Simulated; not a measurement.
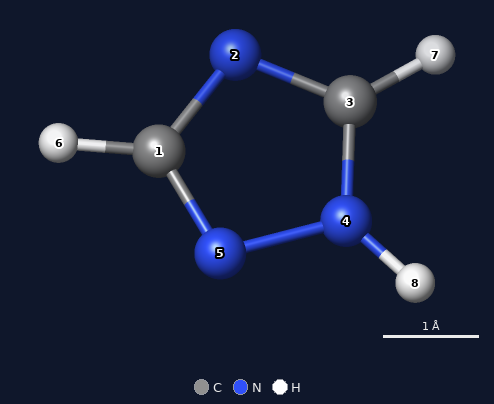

The starting structure (ball-and-stick view, seen at a tilt; atoms are numbered from 1 in the order of the input). Bond lengths as drawn: C–H 1.06 Å, C–N 1.31 to 1.38 Å, H–N 0.99 Å and N–N 1.39 Å.

**Geometry relaxation, with input and output: C2H3N3 (charge +1)**

- system: C2H3N3, charge +1, multiplicity 2
- method: HF/3-21G, UHF

The geometry was optimised with HF/3-21G. Figures and captions count atoms from 1; the log counts them from 0 in places.

**Input file**
```yaml
crystal:
  periodic: [false, false, false]
  atoms:
    - {symbol: C, position_ang: [-0.550724, 1.115999, -0.170353]}
    - {symbol: N, position_ang: [0.766581, 0.940920, 0.199457]}
    - {symbol: C, position_ang: [0.912619, -0.357582, 0.259770]}
    - {symbol: N, position_ang: [-0.247777, -0.966156, -0.054473]}
    - {symbol: "N", position_ang: [-1.210704, 0.002227, -0.337476]}
    - {symbol: H, position_ang: [-0.991101, 2.071336, -0.307537]}
    - {symbol: H, position_ang: [1.803707, -0.877229, 0.515990]}
    - {symbol: H, position_ang: [-0.482602, -1.929516, -0.105388]}
basis:
  gaussian:
    orbitals: 3-21G.json
total_charge: 1
magnetization:
  spin_polarized: true
  initial_magnetization: 1
hamiltonian:
  xc: hf
relax: {}
```

Machine: 1 thread of Intel Xeon (Emerald Rapids), 12 GiB of memory available, shared host.

Command:
```bash
dft run job.yaml --threads 1 --pin off --max-ram 3480MiB --events-out events.jsonl --progress --plain --runs-dir runs
```

**What the program printed**
```
The last accepted step is kept in runs//last_step.txt (removed where the run ends without a failure and the disk answers)
Functional definition: HF
  name "HF"
  exchange = exact_x
  correlation = 0
774 factors; integrals over basis functions are off by at most 5.7e-4 eV
mean field evaluation 1: about -6502.3766 eV, gradient 2.5e1 eV
mean field evaluation 2: about -6502.3781 eV, gradient 2.5e1 eV
mean field evaluation 4: about -6505.3412 eV, gradient 2.8e0 eV
mean field evaluation 8: about -6505.6349 eV, gradient 9.9e-1 eV
mean field evaluation 16: about -6505.7653 eV, gradient 1.4e-1 eV
mean field evaluation 32: about -6502.9909 eV, gradient 1.4e1 eV
mean field evaluation 64: about -6505.7372 eV, gradient 2.7e-1 eV
mean field evaluation 96: about -6505.6065 eV, gradient 1.3e0 eV
mean field evaluation 128: about -6505.6767 eV, gradient 2.0e0 eV
mean field evaluation 160: about -6505.3035 eV, gradient 3.0e0 eV
mean field evaluation 192: about -6505.6751 eV, gradient 1.0e0 eV
mean field evaluation 224: about -6505.7876 eV, gradient 3.8e-1 eV
mean field evaluation 256: about -6505.7396 eV, gradient 1.5e0 eV
mean field evaluation 288: about -6505.3315 eV, gradient 3.1e0 eV
mean field evaluation 320: about -6505.7903 eV, gradient 1.8e0 eV
mean field -6505.89984586 eV, -239.0874094781 hartree, gradient 8.4e-6 eV, S^2 0.832197; 5 other end points of the search recorded, 0 dependent functions left out
the calculation of the forces begins
reference -6505.89984586 eV, -239.0874094781 hartree; 18, 17 occupied and 33, 34 virtual orbitals, 774 factors
relax step   1: F+E_penalty+E_count = -6505.89984586 eV  Δ(F+E_penalty+E_count) = +0.000e0 eV  max|allowed force component| = 3.501e0 eV/Å  Δτ_max = 0.0000 Å  (498 SCF iters, accepted)
these checks for a lower state are left out or cut short: starts, cluster_reference, orbital_swaps, neighbouring_geometries, increment
774 factors; integrals over basis functions are off by at most 5.7e-4 eV
mean field -6506.35161857 eV, -239.1040118189 hartree, gradient 4.1e-5 eV, S^2 0.809513; 1 other end points of the search recorded, 0 dependent functions left out
the calculation of the forces begins
reference -6506.35161857 eV, -239.1040118189 hartree; 18, 17 occupied and 33, 34 virtual orbitals, 774 factors
relax step   2: F+E_penalty+E_count = -6506.35161857 eV  Δ(F+E_penalty+E_count) = -4.518e-1 eV  max|allowed force component| = 7.147e-1 eV/Å  Δτ_max = 0.0662 Å  (108 SCF iters, accepted)
these checks for a lower state are left out or cut short: starts, cluster_reference, orbital_swaps, neighbouring_geometries, increment
774 factors; integrals over basis functions are off by at most 5.7e-4 eV
mean field -6506.36094273 eV, -239.1043544755 hartree, gradient 3.1e-5 eV, S^2 0.807279; 0 other end points of the search recorded, 0 dependent functions left out
the calculation of the forces begins
reference -6506.36094273 eV, -239.1043544755 hartree; 18, 17 occupied and 33, 34 virtual orbitals, 774 factors
relax step   3: F+E_penalty+E_count = -6506.36094273 eV  Δ(F+E_penalty+E_count) = -9.324e-3 eV  max|allowed force component| = 2.360e-1 eV/Å  Δτ_max = 0.0108 Å  (46 SCF iters, accepted)
these checks for a lower state are left out or cut short: starts, cluster_reference, orbital_swaps, neighbouring_geometries, increment
774 factors; integrals over basis functions are off by at most 5.7e-4 eV
mean field -6506.36265895 eV, -239.1044175453 hartree, gradient 2.7e-5 eV, S^2 0.807576; 0 other end points of the search recorded, 0 dependent functions left out
the calculation of the forces begins
reference -6506.36265895 eV, -239.1044175453 hartree; 18, 17 occupied and 33, 34 virtual orbitals, 774 factors
relax step   4: F+E_penalty+E_count = -6506.36265895 eV  Δ(F+E_penalty+E_count) = -1.716e-3 eV  max|allowed force component| = 5.846e-2 eV/Å  Δτ_max = 0.0080 Å  (45 SCF iters, accepted)
these checks for a lower state are left out or cut short: starts, cluster_reference, orbital_swaps, neighbouring_geometries, increment
774 factors; integrals over basis functions are off by at most 5.7e-4 eV
mean field -6506.36293202 eV, -239.1044275805 hartree, gradient 3.3e-5 eV, S^2 0.807675; 0 other end points of the search recorded, 0 dependent functions left out
the calculation of the forces begins
reference -6506.36293202 eV, -239.1044275805 hartree; 18, 17 occupied and 33, 34 virtual orbitals, 774 factors
relax step   5: F+E_penalty+E_count = -6506.36293202 eV  Δ(F+E_penalty+E_count) = -2.731e-4 eV  max|allowed force component| = 1.758e-2 eV/Å  Δτ_max = 0.0051 Å  (48 SCF iters, accepted)
these checks for a lower state are left out or cut short: starts, cluster_reference, orbital_swaps, neighbouring_geometries, increment
774 factors; integrals over basis functions are off by at most 5.7e-4 eV
mean field evaluation 352: about -6506.3629 eV, gradient 2.4e-2 eV
mean field -6506.36293472 eV, -239.1044276797 hartree, gradient 2.5e-5 eV, S^2 0.807677; 0 other end points of the search recorded, 0 dependent functions left out
the calculation of the forces begins
reference -6506.36293472 eV, -239.1044276797 hartree; 18, 17 occupied and 33, 34 virtual orbitals, 774 factors
relax step   6: F+E_penalty+E_count = -6506.36293472 eV  Δ(F+E_penalty+E_count) = -2.698e-6 eV  max|allowed force component| = 2.083e-2 eV/Å  Δτ_max = 0.0005 Å  (33 SCF iters, accepted)
these checks for a lower state are left out or cut short: starts, cluster_reference, orbital_swaps, neighbouring_geometries, increment
774 factors; integrals over basis functions are off by at most 5.7e-4 eV
mean field -6506.36293974 eV, -239.1044278642 hartree, gradient 3.3e-5 eV, S^2 0.807671; 0 other end points of the search recorded, 0 dependent functions left out
the calculation of the forces begins
reference -6506.36293974 eV, -239.1044278642 hartree; 18, 17 occupied and 33, 34 virtual orbitals, 774 factors
relax step   7: F+E_penalty+E_count = -6506.36293974 eV  Δ(F+E_penalty+E_count) = -5.021e-6 eV  max|allowed force component| = 5.580e-3 eV/Å  Δτ_max = 0.0005 Å  (49 SCF iters, accepted)
774 factors; integrals over basis functions are off by at most 5.7e-4 eV
mean field evaluation 384: about -6506.3566 eV, gradient 2.5e-1 eV
mean field evaluation 416: about -6505.9720 eV, gradient 1.3e0 eV
mean field evaluation 448: about -6505.7887 eV, gradient 3.0e-1 eV
mean field evaluation 480: about -6505.4510 eV, gradient 1.1e0 eV
```

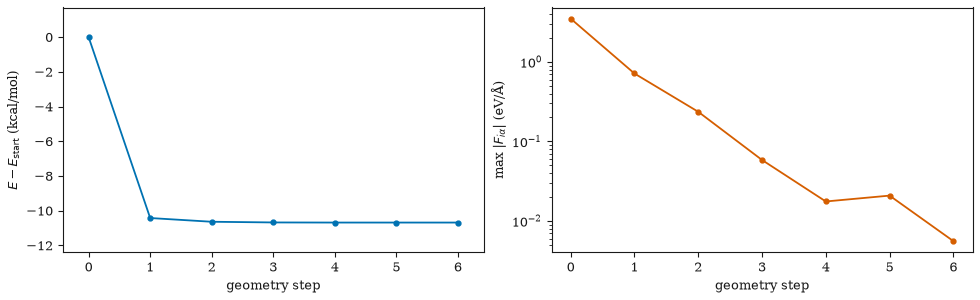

Progress of the relaxation, step by step (the first geometry is step 0 here and step 1 in the log).

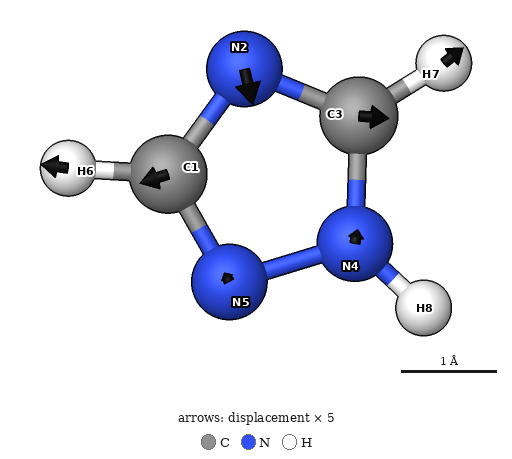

The starting structure with the displacements as black arrows, magnified 5 times (ball-and-stick view, seen on its broad side). The two geometries are laid on each other by the best rigid fit. The atom that moves furthest after the best rigid fit is N2 (0.080 Å). Largest moves by element: N 0.080 Å, C 0.066 Å, H 0.061 Å. Among the contacts that change: C3–N4 1.347 → 1.315 Å, N4–N5 1.395 → 1.415 Å, N2–C3 1.308 → 1.328 Å, N4–H8 0.993 → 1.003 Å. Among the angles that change: C1–N2–C3 104.2° → 111.9°, N2–C1–N5 114.1° → 107.2°, N2–C3–N4 110.0° → 103.6°. The energy falls by 10.7 kcal/mol in 6 geometry steps. Largest force component: 3.5 eV/Å at the start, 0.0056 eV/Å at the end. (Atoms are counted from 1 in the order of the input.)

```
mean field -6506.36293974 eV, -239.1044278642 hartree, gradient 3.3e-5 eV, S^2 0.807671; 3 other end points of the search recorded, 0 dependent functions left out
the calculation of the forces begins
reference -6506.36293974 eV, -239.1044278642 hartree; 18, 17 occupied and 33, 34 virtual orbitals, 774 factors
Total energy: -6506.36293974 eV, -239.1044278642 hartree
Atom 0 at    -0.596226     1.160076    -0.183572 Å, force     0.000239    -0.000658    -0.004746 eV/Å
Atom 1 at     0.709173     0.887422     0.184276 Å, force     0.002632    -0.001856     0.001469 eV/Å
Atom 2 at     0.938695    -0.417615     0.267861 Å, force    -0.001796     0.000391     0.002950 eV/Å
Atom 3 at    -0.218468    -0.956707    -0.046307 Å, force     0.001969     0.000284    -0.004906 eV/Å
Atom 4 at    -1.198360     0.021957    -0.334713 Å, force    -0.002525     0.002115     0.005580 eV/Å
Atom 5 at    -1.011869     2.127840    -0.314089 Å, force    -0.001122    -0.000483    -0.000117 eV/Å
Atom 6 at     1.852134    -0.898345     0.529742 Å, force     0.000521     0.000497     0.000035 eV/Å
Atom 7 at    -0.475082    -1.924630    -0.103208 Å, force     0.000083    -0.000289    -0.000265 eV/Å
Dipole moment:     0.633510    -0.182673     0.179448 e Å
```

**Trajectory as extended XYZ (Å, eV, eV/Å), 7 frames, from step=1 to step=7**
```
8
Properties=species:S:1:pos:R:3:forces:R:3 step=1 energy=-6505.89985
C    -0.5507    1.1160   -0.1704   -2.4462   3.0802  -0.7283
N     0.7666    0.9409    0.1995   -2.6590  -2.1210  -0.7091
C     0.9126   -0.3576    0.2598    1.6913  -3.5011   0.5243
N    -0.2478   -0.9662   -0.0545    2.0779   1.9259   0.5502
N    -1.2107    0.0022   -0.3375    1.0885   1.1037   0.2866
H    -0.9911    2.0713   -0.3075   -0.0060   0.0751  -0.0028
H     1.8037   -0.8772    0.5160    0.1496  -0.0228   0.0420
H    -0.4826   -1.9295   -0.1054    0.1039  -0.5400   0.0372
8
Properties=species:S:1:pos:R:3:forces:R:3 step=2 energy=-6506.35162
C    -0.5900    1.1618   -0.1820   -0.1905   0.1708  -0.0558
N     0.7209    0.8945    0.1874   -0.3924  -0.0499  -0.1086
C     0.9382   -0.4065    0.2676    0.0010  -0.7147   0.0112
N    -0.2212   -0.9574   -0.0472    0.3690   0.6095   0.0934
N    -1.1981    0.0282   -0.3344    0.1215  -0.1339   0.0361
H    -1.0242    2.1211   -0.3175    0.1215   0.0488   0.0331
H     1.8382   -0.9146    0.5262    0.0637   0.1398   0.0156
H    -0.4637   -1.9271   -0.1002   -0.0939  -0.0703  -0.0251
8
Properties=species:S:1:pos:R:3:forces:R:3 step=3 energy=-6506.36094
C    -0.5952    1.1628   -0.1835    0.0053  -0.0192   0.0021
N     0.7124    0.8881    0.1851   -0.0505   0.1594  -0.0165
C     0.9401   -0.4140    0.2683   -0.0731  -0.2360  -0.0171
N    -0.2179   -0.9547   -0.0463    0.0475   0.1012   0.0121
N    -1.1982    0.0266   -0.3343    0.0233  -0.1356   0.0080
H    -1.0201    2.1264   -0.3165    0.0708   0.0283   0.0193
H     1.8459   -0.9106    0.5282    0.0350   0.0911   0.0084
H    -0.4668   -1.9246   -0.1011   -0.0583   0.0108  -0.0164
8
Properties=species:S:1:pos:R:3:forces:R:3 step=4 energy=-6506.36266
C    -0.5964    1.1614   -0.1837    0.0110  -0.0371   0.0028
N     0.7094    0.8877    0.1843    0.0250   0.0585   0.0062
C     0.9395   -0.4167    0.2681   -0.0462  -0.0385  -0.0116
N    -0.2179   -0.9555   -0.0463   -0.0048  -0.0122  -0.0022
N    -1.1984    0.0234   -0.3345    0.0032  -0.0349   0.0026
H    -1.0146    2.1280   -0.3149    0.0191   0.0078   0.0052
H     1.8499   -0.9037    0.5292    0.0150   0.0395   0.0036
H    -0.4713   -1.9245   -0.1023   -0.0224   0.0170  -0.0066
8
Properties=species:S:1:pos:R:3:forces:R:3 step=5 energy=-6506.36293
C    -0.5963    1.1601   -0.1838   -0.0033  -0.0011   0.0020
N     0.7089    0.8875    0.1842    0.0143   0.0009   0.0036
C     0.9388   -0.4175    0.2680   -0.0090   0.0040  -0.0047
N    -0.2184   -0.9564   -0.0465    0.0001  -0.0176   0.0037
N    -1.1986    0.0219   -0.3342    0.0005   0.0056  -0.0038
H    -1.0118    2.1279   -0.3142   -0.0019  -0.0011  -0.0006
H     1.8518   -0.8990    0.5298    0.0024   0.0057   0.0007
H    -0.4744   -1.9245   -0.1033   -0.0030   0.0037  -0.0007
8
Properties=species:S:1:pos:R:3:forces:R:3 step=6 energy=-6506.36294
C    -0.5962    1.1601   -0.1838   -0.0039  -0.0016   0.0010
N     0.7090    0.8875    0.1842    0.0110   0.0021   0.0027
C     0.9388   -0.4175    0.2680   -0.0094  -0.0017  -0.0041
N    -0.2183   -0.9565   -0.0465   -0.0061  -0.0208   0.0010
N    -1.1986    0.0220   -0.3343    0.0041   0.0020  -0.0016
H    -1.0118    2.1279   -0.3142   -0.0016  -0.0001  -0.0005
H     1.8520   -0.8987    0.5298    0.0024   0.0038   0.0007
H    -0.4749   -1.9248   -0.1033    0.0036   0.0163   0.0009
8
Properties=species:S:1:pos:R:3:forces:R:3 step=7 energy=-6506.36294
C    -0.5962    1.1601   -0.1836    0.0002  -0.0007  -0.0047
N     0.7092    0.8874    0.1843    0.0026  -0.0019   0.0015
C     0.9387   -0.4176    0.2679   -0.0018   0.0004   0.0029
N    -0.2185   -0.9567   -0.0463    0.0020   0.0003  -0.0049
N    -1.1984    0.0220   -0.3347   -0.0025   0.0021   0.0056
H    -1.0119    2.1278   -0.3141   -0.0011  -0.0005  -0.0001
H     1.8521   -0.8983    0.5297    0.0005   0.0005   0.0000
H    -0.4751   -1.9246   -0.1032    0.0001  -0.0003  -0.0003
```

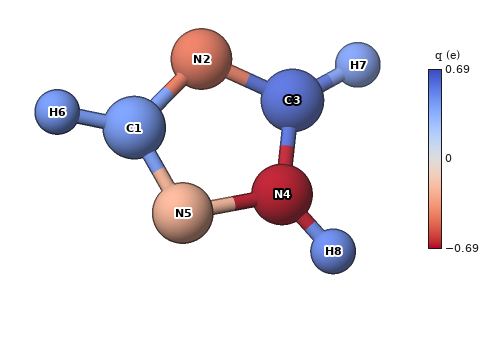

Mulliken charges, as the colour of each atom (ball-and-stick view, seen at a tilt; atoms are numbered from 1 in the order of the input). By element: C +0.41 to +0.59, N −0.66 to −0.23 and H +0.42 to +0.49 e.

**Key numbers**

| quantity | value |
| --- | --- |
| outcome | converged |
| total energy | −239.104428 hartree |
| basis functions | 51 |
| largest force | 0.006 eV/Å |
| ⟨S²⟩ | 0.808 |
| SCF solution under orbital rotations | stable |
| wall time | 8.4 s |
| peak memory | 0.16 GiB |
